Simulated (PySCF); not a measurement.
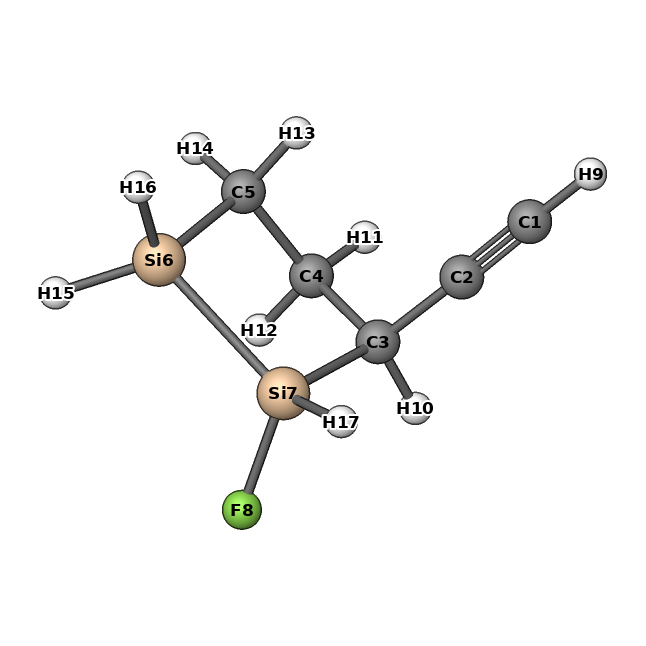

The questions are on Mulliken charges. The computed structure is the end point of a GFN2-xTB optimisation. No frequency run is at hand to confirm it as a minimum. Method: PBE0/pcSseg-1, gas phase (PySCF 2.14.0).

Give the Mulliken charges atom by atom.

| atom | value (e) |
| --- | --- |
| C1 | −0.41 |
| C2 | 0.31 |
| C3 | −0.55 |
| C4 | −0.19 |
| C5 | −0.50 |
| Si6 | 0.27 |
| Si7 | 0.87 |
| F8 | −0.43 |
| H9 | 0.04 |
| H10 | 0.18 |
| H11 | 0.14 |
| H12 | 0.14 |
| H13 | 0.16 |
| H14 | 0.15 |
| H15 | −0.03 |
| H16 | −0.05 |
| H17 | −0.08 |

Mulliken values depend strongly on the basis set and can even reverse the polarity of a bond. The geometry is semi-empirical. Around Si such bond lengths and angles can be off by a tenth of an ångström or more and by several degrees, and values that hang on the shape move with them.

Run time: the PBE0/pcSseg-1 NMR shielding run behind this (17 atoms in its input) took 2.1 min on one thread of Intel Xeon at 2.5 GHz, with a peak memory of 0.86 GiB. The host was shared with other jobs.
